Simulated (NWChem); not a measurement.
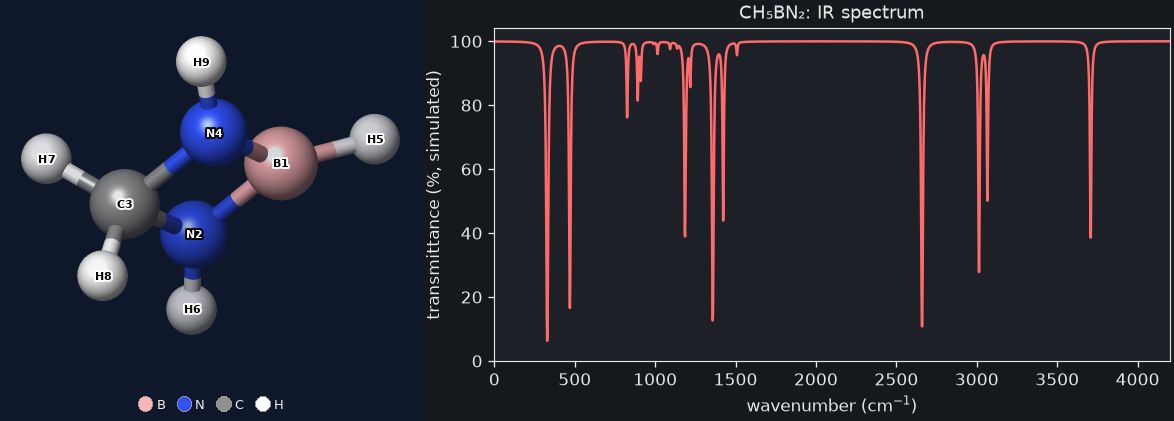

Infrared spectrum of CH₅BN₂, SMILES B1NCN1. Unscaled harmonic wavenumbers and double-harmonic intensities, PBE0/def2-SVP with NWChem, at a geometry relaxed at this level, isolated molecule. Modes within 2 cm⁻¹ of each other count as one line, with their intensities summed. Lorentzian lines of 8 cm⁻¹ full width. Close modes add up in the curve.

Which is the highest mode?

Answer. 3708.2 cm⁻¹ (68.9 km/mol).

Which lines are the most intense?

Answer. 329.0 cm⁻¹ (194.5 km/mol), 2659.6 cm⁻¹ (163.2 km/mol) and 1358.5 cm⁻¹ (146.1 km/mol).

List the modes.

Answer.
```
      cm⁻¹  km/mol
     329.0   194.5
469.8 (×2)   124.8
     825.9    19.5
     891.5    14.0
     910.6     8.7
     990.3     0.4
    1014.9     2.8
    1092.8     1.5
    1137.0     1.0
    1185.3    65.7
    1191.4     6.3
    1218.2     9.6
    1358.5   146.1
    1423.2    56.9
    1508.4     2.9
    2659.6   163.2
    3013.9    88.7
    3066.1    48.6
    3704.6     1.8
    3708.2    68.9
```

Note: double-zeta basis.

The NWChem run behind this (9 atoms in its input) took 3.4 min on one thread of AMD EPYC 7R43 (Zen 3). The command was `nwchem geom.nw > geom.out`. The host was shared with other jobs, which can slow a run.
